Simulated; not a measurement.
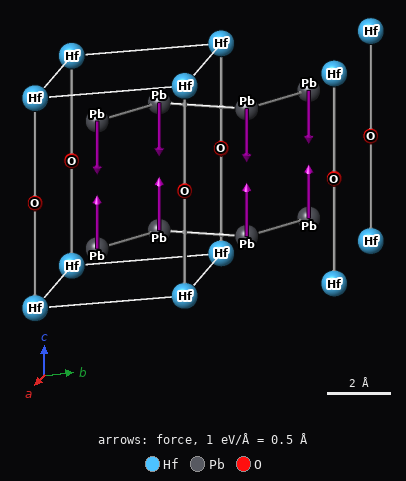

Starting geometry of a crystal of HfPb4O (a generated structure, set up in P6/mmm) (coarse preliminary run) with the computed forces as purple arrows. The picture is a ball-and-stick view of the cell of the calculation, repeated 1 × 2 × 1 with one cell outlined, seen from a free direction.

Level of theory: DFT PBE, scalar-relativistic, plane waves, PAW.

The input:
```yaml
crystal:
  lattice:
    - [4.95792837, 0.0, 0.0]
    - [-2.47896419, 4.29369192, 0.0]
    - [0.0, 0.0, 6.95679385]
  atoms:
    - { symbol: Hf, position: [0.0, 0.0, 0.0] }
    - { symbol: Pb, position: [0.33333333, 0.66666667, 0.80413449] }
    - { symbol: Pb, position: [0.33333333, 0.66666667, 0.19586551] }
    - { symbol: Pb, position: [0.66666667, 0.33333333, 0.19586551] }
    - { symbol: Pb, position: [0.66666667, 0.33333333, 0.80413449] }
    - { symbol: O, position: [0.0, 0.0, 0.5] }
basis:
  ecutwfc: 420
kpoints:
  mp_grid: { grid: [6, 6, 4] }
hamiltonian:
  xc: pbe
scf:
  occupations: { method: gaussian, width: 0.1 }
  lower_state_search: "off"
output:
  forces: true
  stress: true
  eigenvalues: true
relax:
  adjacent_minimum: "off"
  f_tol: 0.04
  max_steps: 70
  cell: { stress_tol: 0.4 }
```

Launched with:
```bash
dft run input.yaml --threads 1 --pin off --max-ram 2560MiB --backend cpu --events-out ev --progress --plain --runs-dir out
```

> What follows when this structure is relaxed?

It isn't relaxed: the largest force vector, on Pb atoms, is 3.64 eV/Å. The atoms end up moving mostly along the starting forces (cosine between the two patterns 1.00). Over 6 accepted moves (8 points after the start) the energy falls by 639 meV per atom. The largest force component goes from 3.6 to 0.014 eV/Å. Pressure: 15.10 GPa at the start and −0.21 GPa at the end. At 2 points the geometry stayed and the basis and grid were re-selected for the new cell (energy shift of 4.3 meV per atom at most each time). The largest moves relative to the cell, 0.34 Å, are those of Pb2, Pb3, Pb4 and Pb5. Pb4 goes along +c. Hf and O stay in place. The drawn cell changes as follows: a = b 4.958 → 5.424 Å (+9.4 %), c 6.957 → 5.956 Å (−14.4 %); the volume changes by +2.5 %. Near-neighbour distances that change, for instance: Pb2–Pb3 4.232 → 2.947 Å, Hf1–O6 3.478 → 2.978 Å, Hf1–Pb2 3.170 → 3.474 Å, Pb2–Pb3 (another image) 2.725 → 3.009 Å. New near contacts form: Pb2–Pb3 (4.23 → 2.95 Å), Pb4–Pb5 (4.23 → 2.95 Å). The space group stays P6/mmm (No. 191).

Run time: the PBE cell relaxation behind this (6 atoms in its input) took 2.2 min of wall time on one thread of Intel Xeon at 2.7 GHz, with a peak memory of 0.53 GiB. The host was shared, so the time is rough. The program was a development build.
